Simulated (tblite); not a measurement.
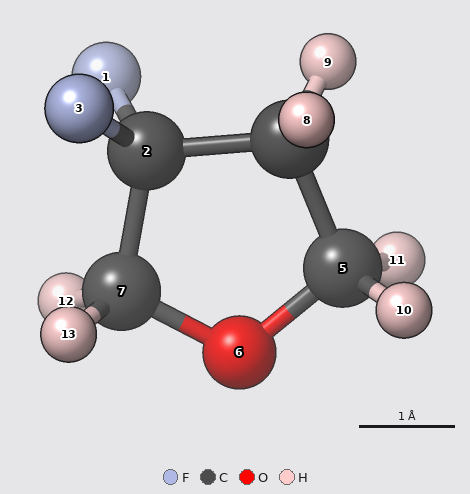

**Figure 1.** The structure as given in the input (ball-and-stick view, seen at a tilt; atoms are numbered from 1 in the order of the input). Bond lengths as drawn: C–C 1.53 Å, C–F 1.36 Å, C–H 1.09 to 1.10 Å and C–O 1.41 to 1.42 Å.

**Saddle-point search of C4H6F2O**

- system: C4H6F2O, SMILES FC1(F)CCOC1
- method: GFN2-xTB saddle search (eigenvector following) and harmonic vibrations, gas phase (tblite 0.8.0)

**Output**
```
step      E/eV     max force
  0    -684.66213   0.0427
  1    -684.66610   0.1033
  2    -684.66298   0.0234
  3    -684.66572   0.0262
  4    -684.66840   0.0399
  5    -684.67086   0.0382
  6    -684.67323   0.0382
  7    -684.67364   0.0330
  8    -684.67373   0.0076
  9    -684.67373   0.0000
lowest wavenumbers (cm-1): -134.1 87.3 301.3 359.8 419.3 466.3
```

**Trajectory as extended XYZ (Å, eV, eV/Å), 10 frames, from step=0 to step=9**
```
13
Properties=species:S:1:pos:R:3:forces:R:3 step=0 energy=-684.66213
F    -1.8687   -0.6402   -0.7640   -0.0070   0.0360  -0.0140
C    -0.9993   -0.2110    0.1935   -0.0350   0.0050  -0.0210
F    -1.7867    0.0274    1.2776    0.0160  -0.0310   0.0100
C    -0.2407    1.0395   -0.2429   -0.0020  -0.0140  -0.0080
C     1.1974    0.5551   -0.4494    0.0180   0.0090  -0.0270
O     1.3058   -0.7725    0.0454    0.0000   0.0150   0.0400
C     0.0655   -1.2720    0.4805    0.0110  -0.0140   0.0140
H    -0.3211    1.7878    0.5448    0.0350  -0.0100   0.0030
H    -0.6711    1.4396   -1.1585   -0.0350   0.0170   0.0060
H     1.9199    1.1766    0.0884    0.0070   0.0040  -0.0010
H     1.4676    0.5487   -1.5121   -0.0080  -0.0130   0.0030
H    -0.1745   -2.1944   -0.0596    0.0250  -0.0220   0.0050
H     0.1057   -1.4845    1.5562   -0.0250   0.0200  -0.0090
13
Properties=species:S:1:pos:R:3:forces:R:3 step=1 energy=-684.66610
F    -1.8301   -0.6405   -0.8289    0.0360   0.0160   0.0290
C    -1.0030   -0.2190    0.1690   -0.0260  -0.0070   0.0030
F    -1.8321   -0.0069    1.2286    0.0200  -0.0100  -0.0440
C    -0.2374    1.0424   -0.2232   -0.0210   0.0200   0.0050
C     1.1923    0.5492   -0.4685    0.0030  -0.0080  -0.0030
O     1.2933   -0.7945   -0.0118   -0.0890  -0.0090   0.0330
C     0.0664   -1.2655    0.4937    0.0300  -0.0440   0.0140
H    -0.2904    1.7530    0.6029    0.0050  -0.0410  -0.0320
H    -0.6814    1.4932   -1.1104    0.0210  -0.0150   0.0510
H     1.9289    1.1528    0.0721   -0.0030  -0.0080  -0.0120
H     1.4452    0.5618   -1.5349   -0.0080  -0.0030   0.0080
H    -0.1753   -2.2285    0.0258    0.0300   0.0870   0.0470
H     0.1236   -1.3975    1.5855    0.0030   0.0210  -0.0980
13
Properties=species:S:1:pos:R:3:forces:R:3 step=2 energy=-684.66298
F    -1.8631   -0.6368   -0.7805   -0.0070   0.0060  -0.0200
C    -1.0014   -0.2141    0.1854   -0.0030   0.0010  -0.0090
F    -1.7948    0.0151    1.2668   -0.0070  -0.0090   0.0090
C    -0.2406    1.0385   -0.2405    0.0050  -0.0090  -0.0010
C     1.1966    0.5537   -0.4543    0.0110  -0.0030  -0.0080
O     1.2975   -0.7866    0.0094    0.0020   0.0140   0.0040
C     0.0654   -1.2707    0.4820    0.0070   0.0000   0.0040
H    -0.3121    1.7780    0.5556    0.0120   0.0040   0.0170
H    -0.6766    1.4503   -1.1480   -0.0160   0.0160  -0.0060
H     1.9183    1.1629    0.0997    0.0020  -0.0020  -0.0050
H     1.4717    0.5667   -1.5151   -0.0060  -0.0070   0.0020
H    -0.1774   -2.2103   -0.0245    0.0060  -0.0190   0.0020
H     0.1164   -1.4467    1.5639   -0.0060   0.0100   0.0100
13
Properties=species:S:1:pos:R:3:forces:R:3 step=3 energy=-684.66572
F    -1.8398   -0.6388   -0.8163    0.0180   0.0050   0.0060
C    -1.0032   -0.2180    0.1729   -0.0100  -0.0020  -0.0010
F    -1.8221   -0.0020    1.2387    0.0030  -0.0060  -0.0200
C    -0.2386    1.0409   -0.2281   -0.0080   0.0080   0.0040
C     1.1934    0.5499   -0.4646   -0.0080   0.0040  -0.0020
O     1.2918   -0.7942   -0.0118   -0.0130  -0.0150   0.0080
C     0.0663   -1.2665    0.4901    0.0000  -0.0080   0.0060
H    -0.2959    1.7590    0.5898    0.0040  -0.0180  -0.0060
H    -0.6806    1.4814   -1.1204    0.0070  -0.0010   0.0230
H     1.9252    1.1522    0.0832    0.0050   0.0030  -0.0030
H     1.4545    0.5659   -1.5284   -0.0050   0.0000  -0.0090
H    -0.1755   -2.2240    0.0165    0.0060   0.0190   0.0170
H     0.1244   -1.4055    1.5784    0.0000   0.0110  -0.0210
13
Properties=species:S:1:pos:R:3:forces:R:3 step=4 energy=-684.66840
F    -1.8126   -0.6431   -0.8508    0.0290   0.0120   0.0220
C    -1.0043   -0.2215    0.1618   -0.0210  -0.0010  -0.0010
F    -1.8507   -0.0168    1.2085    0.0170  -0.0090  -0.0350
C    -0.2363    1.0430   -0.2144   -0.0100   0.0110   0.0020
C     1.1896    0.5460   -0.4746   -0.0060   0.0050  -0.0050
O     1.2864   -0.8011   -0.0285   -0.0220  -0.0100   0.0090
C     0.0671   -1.2615    0.4990   -0.0010  -0.0080   0.0030
H    -0.2814    1.7389    0.6238    0.0040  -0.0250  -0.0160
H    -0.6821    1.5107   -1.0910    0.0120  -0.0060   0.0310
H     1.9333    1.1432    0.0633   -0.0030  -0.0030  -0.0070
H     1.4338    0.5631   -1.5427   -0.0070   0.0010   0.0040
H    -0.1750   -2.2324    0.0545    0.0060   0.0200   0.0190
H     0.1324   -1.3686    1.5910    0.0010   0.0120  -0.0250
13
Properties=species:S:1:pos:R:3:forces:R:3 step=5 energy=-684.67086
F    -1.7844   -0.6467   -0.8842    0.0280   0.0120   0.0230
C    -1.0052   -0.2248    0.1505   -0.0210   0.0000   0.0010
F    -1.8776   -0.0314    1.1774    0.0160  -0.0070  -0.0330
C    -0.2341    1.0447   -0.2007   -0.0110   0.0120   0.0010
C     1.1852    0.5421   -0.4844   -0.0040   0.0050  -0.0040
O     1.2803   -0.8077   -0.0444   -0.0210  -0.0080   0.0080
C     0.0676   -1.2563    0.5076   -0.0010  -0.0120   0.0060
H    -0.2669    1.7172    0.6571    0.0040  -0.0250  -0.0200
H    -0.6830    1.5393   -1.0607    0.0120  -0.0090   0.0300
H     1.9403    1.1342    0.0432   -0.0050  -0.0050  -0.0070
H     1.4123    0.5602   -1.5562   -0.0060   0.0010   0.0070
H    -0.1745   -2.2399    0.0927    0.0080   0.0260   0.0190
H     0.1400   -1.3309    1.6023    0.0010   0.0100  -0.0320
13
Properties=species:S:1:pos:R:3:forces:R:3 step=6 energy=-684.67323
F    -1.7432   -0.6510   -0.9299    0.0230   0.0120   0.0280
C    -1.0063   -0.2292    0.1352   -0.0210   0.0000   0.0000
F    -1.9147   -0.0517    1.1325    0.0200  -0.0060  -0.0300
C    -0.2311    1.0464   -0.1814   -0.0100   0.0120   0.0010
C     1.1785    0.5365   -0.4980   -0.0030   0.0050  -0.0030
O     1.2712   -0.8169   -0.0655   -0.0200  -0.0060   0.0110
C     0.0680   -1.2485    0.5195    0.0000  -0.0110   0.0040
H    -0.2461    1.6853    0.7024    0.0010  -0.0210  -0.0230
H    -0.6838    1.5779   -1.0167    0.0120  -0.0120   0.0260
H     1.9492    1.1215    0.0144   -0.0050  -0.0040  -0.0060
H     1.3812    0.5558   -1.5746   -0.0050   0.0010   0.0080
H    -0.1736   -2.2478    0.1459    0.0070   0.0260   0.0130
H     0.1506   -1.2782    1.6160    0.0000   0.0050  -0.0300
13
Properties=species:S:1:pos:R:3:forces:R:3 step=7 energy=-684.67364
F    -1.7203   -0.6532   -0.9539    0.0170   0.0100   0.0260
C    -1.0070   -0.2316    0.1268   -0.0170  -0.0010   0.0020
F    -1.9342   -0.0627    1.1075    0.0180  -0.0030  -0.0220
C    -0.2296    1.0468   -0.1711   -0.0090   0.0090   0.0000
C     1.1746    0.5333   -0.5050   -0.0020   0.0020  -0.0020
O     1.2644   -0.8237   -0.0815   -0.0240  -0.0040   0.0150
C     0.0682   -1.2440    0.5257    0.0040  -0.0130   0.0030
H    -0.2354    1.6672    0.7257    0.0000  -0.0150  -0.0200
H    -0.6839    1.5973   -0.9927    0.0100  -0.0110   0.0180
H     1.9531    1.1123    0.0021   -0.0040  -0.0020  -0.0030
H     1.3655    0.5568   -1.5835   -0.0020   0.0010   0.0060
H    -0.1740   -2.2520    0.1777    0.0080   0.0270   0.0100
H     0.1587   -1.2465    1.6223    0.0000   0.0010  -0.0330
13
Properties=species:S:1:pos:R:3:forces:R:3 step=8 energy=-684.67373
F    -1.7226   -0.6529   -0.9503   -0.0010  -0.0010  -0.0020
C    -1.0071   -0.2314    0.1279    0.0010   0.0000   0.0010
F    -1.9314   -0.0614    1.1099   -0.0020   0.0000   0.0020
C    -0.2300    1.0462   -0.1726    0.0000  -0.0010  -0.0010
C     1.1748    0.5335   -0.5040    0.0010  -0.0030   0.0000
O     1.2632   -0.8246   -0.0839   -0.0070   0.0000   0.0030
C     0.0681   -1.2443    0.5247    0.0040  -0.0030   0.0000
H    -0.2371    1.6687    0.7217    0.0000   0.0010   0.0020
H    -0.6838    1.5938   -0.9955   -0.0010   0.0020  -0.0020
H     1.9517    1.1112    0.0067    0.0010   0.0010   0.0010
H     1.3688    0.5598   -1.5816    0.0010   0.0000  -0.0010
H    -0.1748   -2.2512    0.1766    0.0010   0.0030   0.0020
H     0.1602   -1.2474    1.6203    0.0010   0.0010  -0.0050
13
Properties=species:S:1:pos:R:3:forces:R:3 step=9 energy=-684.67373
F    -1.7220   -0.6530   -0.9510    0.0000   0.0000   0.0000
C    -1.0072   -0.2315    0.1277    0.0000   0.0000   0.0000
F    -1.9321   -0.0617    1.1093    0.0000   0.0000   0.0000
C    -0.2300    1.0463   -0.1723    0.0000   0.0000   0.0000
C     1.1747    0.5333   -0.5042    0.0000   0.0000   0.0000
O     1.2631   -0.8246   -0.0836    0.0000   0.0000   0.0000
C     0.0681   -1.2441    0.5248    0.0000   0.0000   0.0000
H    -0.2367    1.6681    0.7225    0.0000   0.0000   0.0000
H    -0.6838    1.5946   -0.9947    0.0000   0.0000   0.0000
H     1.9519    1.1112    0.0060    0.0000   0.0000   0.0000
H     1.3683    0.5593   -1.5819    0.0000   0.0000   0.0000
H    -0.1746   -2.2511    0.1772    0.0000   0.0000   0.0000
H     0.1603   -1.2468    1.6203    0.0000   0.0000   0.0000
```

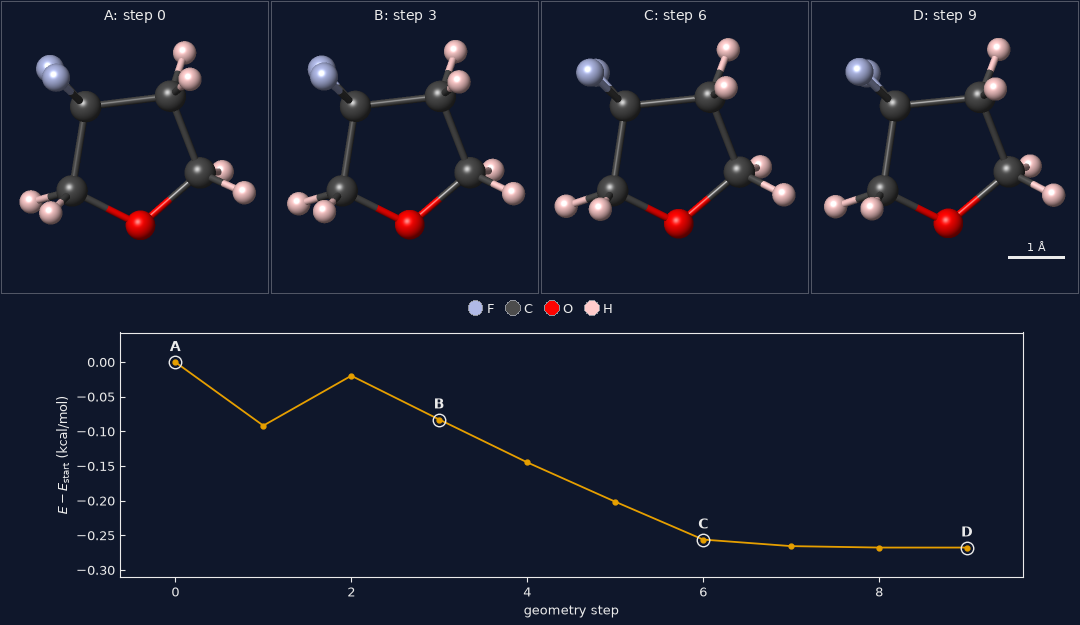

**Figure 2.** Frames of the saddle-point search (ball-and-stick view, seen at a tilt) above the curves, on which the letters mark them (steps are counted from 0).

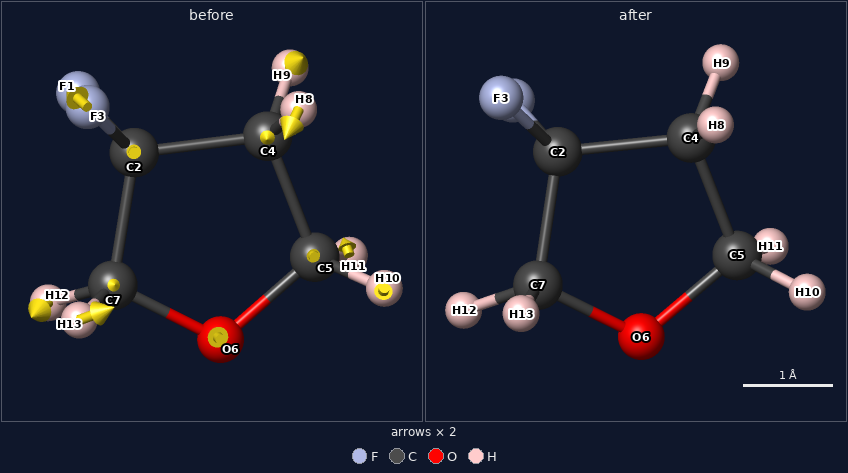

**Figure 3.** Before (left) and after (right) the saddle-point search, at one scale (ball-and-stick view, seen at a tilt). The yellow arrows give the displacements, magnified 2 times. Over 9 geometry steps the energy falls by 0.27 kcal/mol. The largest force component goes from 0.04 to under 0.0001 eV/Å. The atom that moves furthest after the best rigid fit is H13 (0.25 Å). Largest moves by element: H 0.25 Å, F 0.24 Å, O 0.15 Å, C 0.07 Å. (Atoms are counted from 1 in the order of the input.)

This output came from the following input.

**Input file**
```
{"job": {"xc": "GFN2-xTB", "basis": "xTB", "kind": "saddle"}, "charge": 0, "multiplicity": 1}
F     -1.868685    -0.640203    -0.764001
C     -0.999261    -0.210992     0.193540
F     -1.786689     0.027383     1.277617
C     -0.240687     1.039501    -0.242942
C      1.197374     0.555077    -0.449428
O      1.305821    -0.772470     0.045424
C      0.065523    -1.272021     0.480491
H     -0.321075     1.787776     0.544778
H     -0.671061     1.439570    -1.158461
H      1.919916     1.176551     0.088391
H      1.467590     0.548709    -1.512080
H     -0.174516    -2.194371    -0.059563
H      0.105749    -1.484512     1.556232
```

The first line tells a small driver script what to run in tblite; the rest is the geometry in Å.

Command:
```bash
OMP_NUM_THREADS=1 python <driver script> task.json out
```

**Results in brief**

| quantity | value |
| --- | --- |
| outcome | converged |
| total energy | −684.6737 eV |
| point group | C1 |
| hardware | 1 CPU thread, shared host |
| wall time | 2.1 s |
| peak memory | 0.19 GiB |

Hardware: one thread of Arm Neoverse N1. The machine was shared with other jobs.
